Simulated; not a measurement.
# Where H sits on Cu(100)

H atoms on one face of a Cu(100) slab of four planes, one for each atom of the outermost plane. The atoms were relaxed with PBE. Deeper planes are drawn paler.

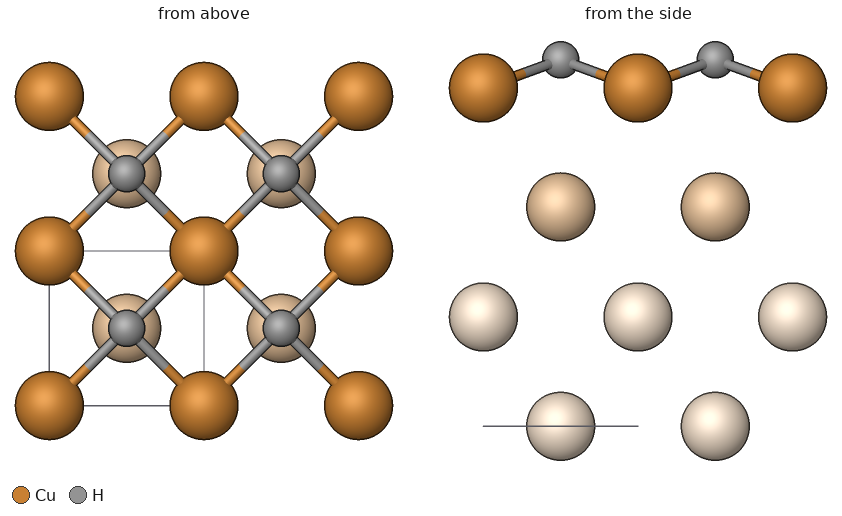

Each H sits in a hollow between four atoms, 0.47 Å above the outermost plane of Cu, with H–Cu distances of 1.86 Å. Whether another site would be lower in energy isn't told by this run.

Run time: 25 s on 4 threads of Intel Xeon at 2.70GHz, shared host (relaxation of atoms, PBE, Cu4H, 5 atoms, k-mesh 12×12×1, cutoff 420 eV).
